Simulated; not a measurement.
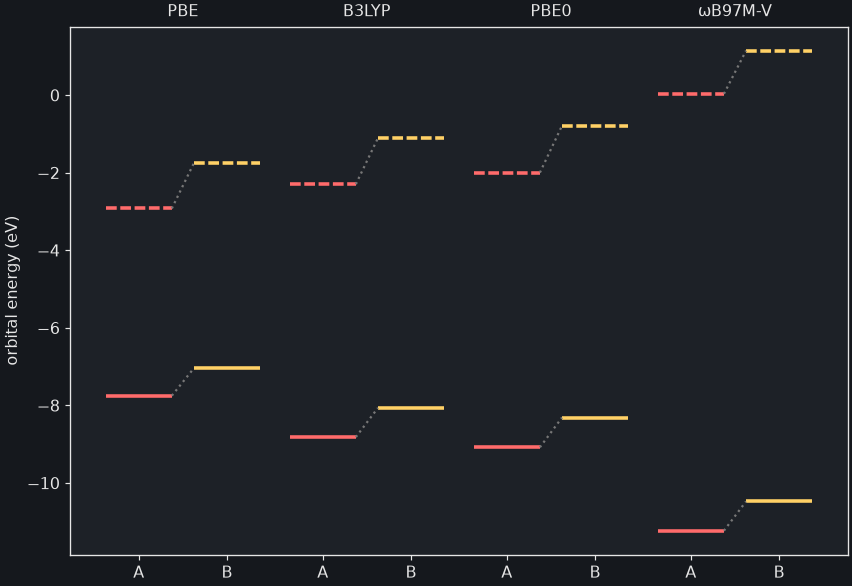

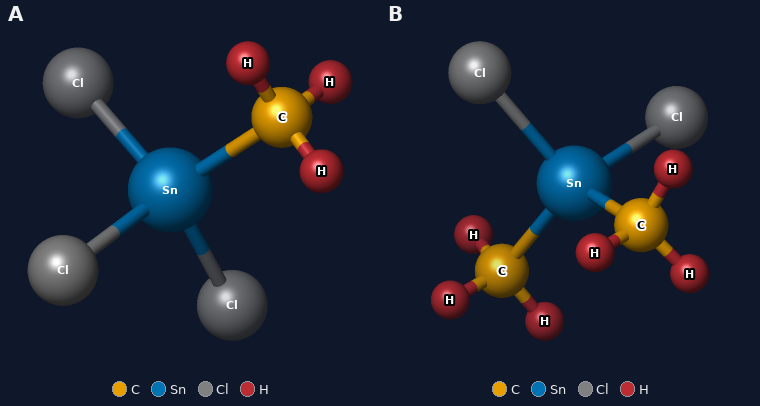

One change: A, CH₃Cl₃Sn (SMILES [CH3][Sn]([Cl])([Cl])[Cl]), becomes B, C₂H₆Cl₂Sn (SMILES [CH3][Sn]([CH3])([Cl])[Cl]). Cl on Sn is replaced by CH₃. HOMO (solid) and LUMO (dashed) computed in def2-TZVPP at PBE0-D4/def2-TZVP geometries, both minima by their frequencies, gas phase. Empty levels above zero depend strongly on the basis.

Question: What does the change do to HOMO and LUMO?

Answer: PBE: the HOMO rises by 0.71 eV, the LUMO rises by 1.17 eV, and the separation goes from 4.83 to 5.29 eV. B3LYP: the HOMO rises by 0.75 eV, the LUMO rises by 1.19 eV, and the separation goes from 6.52 to 6.96 eV. PBE0: the HOMO rises by 0.77 eV, the LUMO rises by 1.21 eV, and the separation goes from 7.08 to 7.52 eV. ωB97M-V: the HOMO rises by 0.75 eV, the LUMO rises by 1.11 eV, and the separation goes from 11.27 to 11.62 eV.

Question: Do the functionals agree on the effect?

Answer: They agree on the direction for both levels; the HOMO shift lies between 0.71 and 0.77 eV and the LUMO shift between 1.11 and 1.21 eV, while the separations themselves differ by up to 6.4 eV between functionals.

Note: core potentials past krypton; spin-orbit coupling is left out, and with Sn it can shift these values.
